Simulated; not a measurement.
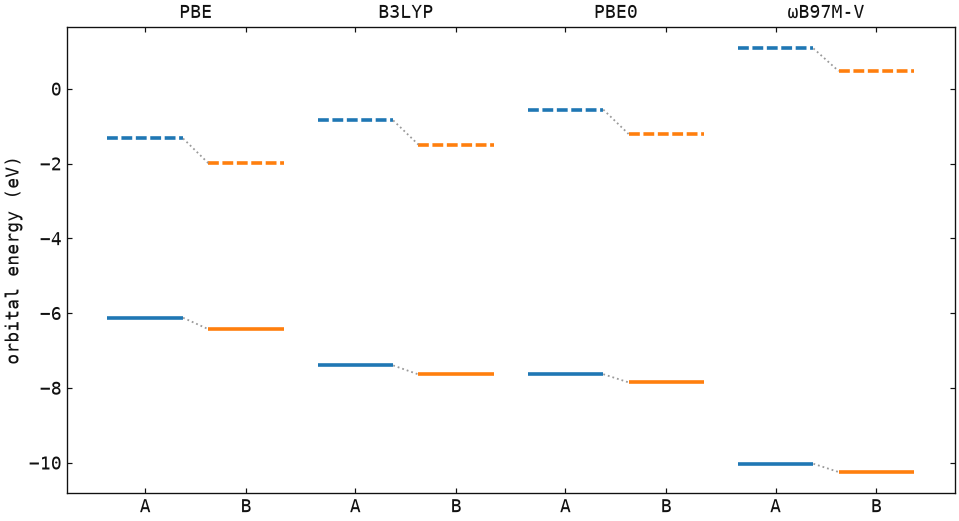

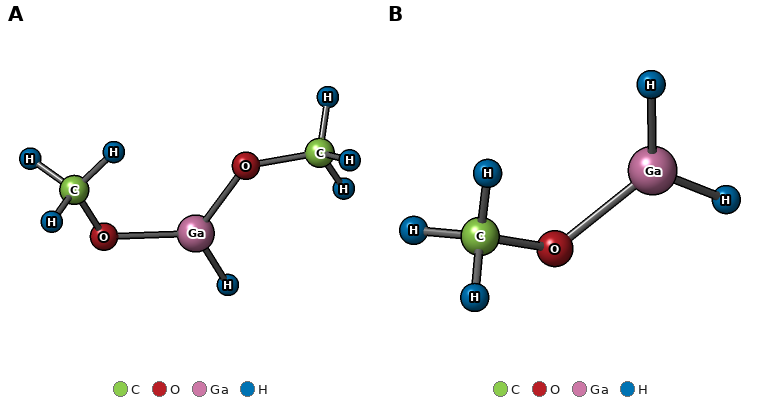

One change: A, C₂H₇GaO₂ (SMILES C[O][GaH][O]C), becomes B, CH₅GaO (SMILES C[O][GaH2]). CH₃O (bound through O) on Ga is replaced by H. HOMO (solid) and LUMO (dashed) computed in def2-TZVPP at PBE0-D4/def2-TZVP geometries, both minima by their frequencies, gas phase. Empty levels above zero depend strongly on the basis.

Question: What does the change do to HOMO and LUMO?

Answer: PBE: the HOMO falls by 0.31 eV, the LUMO falls by 0.66 eV, and the separation goes from 4.79 to 4.44 eV. B3LYP: the HOMO falls by 0.24 eV, the LUMO falls by 0.65 eV, and the separation goes from 6.55 to 6.14 eV. PBE0: the HOMO falls by 0.22 eV, the LUMO falls by 0.65 eV, and the separation goes from 7.08 to 6.64 eV. ωB97M-V: the HOMO falls by 0.22 eV, the LUMO falls by 0.61 eV, and the separation goes from 11.11 to 10.72 eV.

Question: Do the functionals agree on the effect?

Answer: They agree on the direction for both levels; the HOMO shift lies between −0.31 and −0.22 eV and the LUMO shift between −0.66 and −0.61 eV, while the separations themselves differ by up to 6.3 eV between functionals.

Caveats: one conformer of each flexible molecule.
